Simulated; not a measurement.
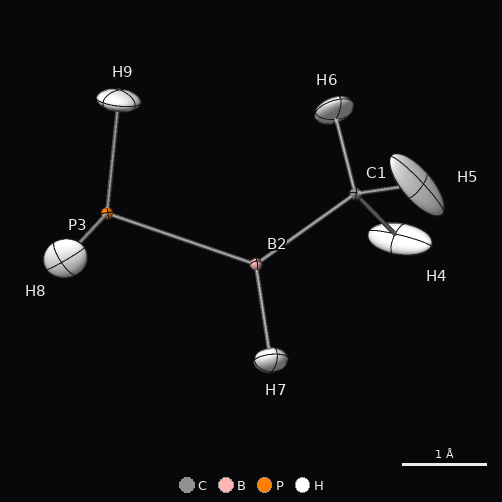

Displacement ellipsoids at the 50 % level, from the internal vibrations of the free molecule (harmonic, no overall translation or rotation; no half-axis is drawn under 0.075 Å). Vibrations computed with RKS PBE0-D4/def2-TZVP. Temperature: 100 K.

List U_eq and the three principal root-mean-square amplitudes for each kind of atom.

```tsv
atom	U_eq (Å²)	rms amplitudes (Å)
C1	0.0012	0.023, 0.024, 0.049
B2	0.0024	0.036, 0.050, 0.058
P3	0.00036	0.012, 0.015, 0.027
H4	0.0414	0.079, 0.132, 0.317
H5	0.0446	0.078, 0.136, 0.331
H6	0.0263	0.075, 0.150, 0.226
H7	0.0164	0.091, 0.132, 0.153
H8	0.0231	0.083, 0.153, 0.198
H9	0.0226	0.082, 0.167, 0.182
```

Timing: the PBE0-D4/def2-TZVP vibrational analysis behind this (9 atoms in its input) took 62 s of wall time on 2 threads of Intel Xeon Platinum 8375C. The host was shared, so the time is rough. The program was a development build.
